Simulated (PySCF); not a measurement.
## Electronic structure of C4H8GaNO2 (SMILES C[NH][Ga]1[CH2]OC=C[O]1) in real space

```yaml
atoms:
  - { symbol: C, position_ang: [-2.7220, 1.2852, 0.5954] }
  - { symbol: N, position_ang: [-2.2214, 0.0186, 0.0613] }
  - { symbol: Ga, position_ang: [-0.4464, -0.5063, 0.3412] }
  - { symbol: C, position_ang: [1.0794, -1.8860, -0.1485] }
  - { symbol: O, position_ang: [2.0451, -1.1278, -0.8137] }
  - { symbol: C, position_ang: [2.6416, -0.1203, -0.0735] }
  - { symbol: C, position_ang: [1.9753, 0.8048, 0.6163] }
  - { symbol: O, position_ang: [0.6374, 0.9265, 0.6640] }
  - { symbol: H, position_ang: [-1.8996, 2.0023, 0.6107] }
  - { symbol: H, position_ang: [-3.5082, 1.6702, -0.0606] }
  - { symbol: H, position_ang: [-3.1288, 1.1954, 1.6085] }
  - { symbol: H, position_ang: [-2.9290, -0.7050, 0.1482] }
  - { symbol: H, position_ang: [0.7616, -2.6738, -0.8323] }
  - { symbol: H, position_ang: [1.4682, -2.3190, 0.7822] }
  - { symbol: H, position_ang: [3.7172, -0.1051, -0.1664] }
  - { symbol: H, position_ang: [2.5219, 1.5491, 1.1906] }
```

Geometry: GFN2-xTB.

These are results of PySCF 2.14.0, CAM-B3LYP/def2-SVPD, SCF density, gas phase, not measurements.

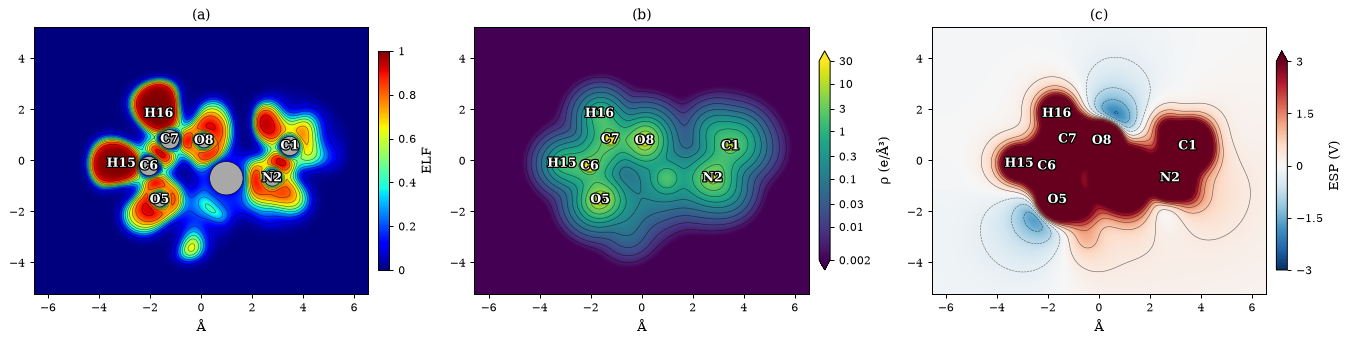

Figure 1. (a) electron localisation function; (b) electron density; (c) electrostatic potential on the plane of atoms O8, C7 and H16. Grey discs cover the atomic cores in the ELF map.

### What do the fields say about this system?

- The plane passes through C, N, O and H nuclei.
- C–C (1.33 Å): the density is about 2.3 e/Å³ at the midpoint; the ELF peaks at about 0.95 between the atoms; a short, multiple covalent bond.
- C–O (1.34 Å): ρ is about 2.4 e/Å³ halfway, with its minimum of 2 e/Å³ about 0.5 Å from C; the ELF peaks at about 0.90 between the atoms; a shared but strongly polarised pair.
- C–N (1.46 Å): ρ is about 1.9 e/Å³ halfway; the ELF peaks at about 0.95 between the atoms: a shared electron pair.
- The ELF also peaks beside O5 and O8, away from the bonds: lone-pair regions.
- In this plane, outside the dense part of the molecule, the potential is most negative (−1.9 V) near O8.

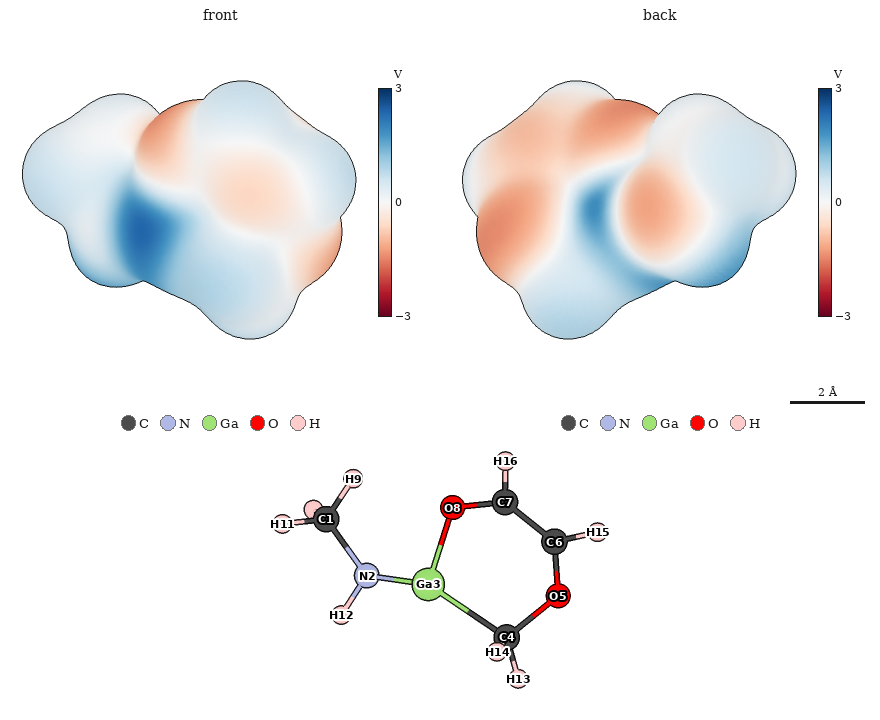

Figure 2. The molecular electrostatic potential painted on the density surface at 0.002 e/bohr³, seen from the front and from behind; the colour scale runs from red (negative) to blue (positive). The bare structure is drawn below in the same view.

### Describe the electrostatic potential map.

The most negative region (about −1.4 V) lies over O5 and O8, the most positive (about +2.3 V) over Ga3.

The TDDFT CAM-B3LYP/def2-SVPD run behind this (16 atoms in its input) needed 2.3 min on one thread of Arm Neoverse N1, with a peak memory of 1.3 GiB. The host was shared, so the time is rough.
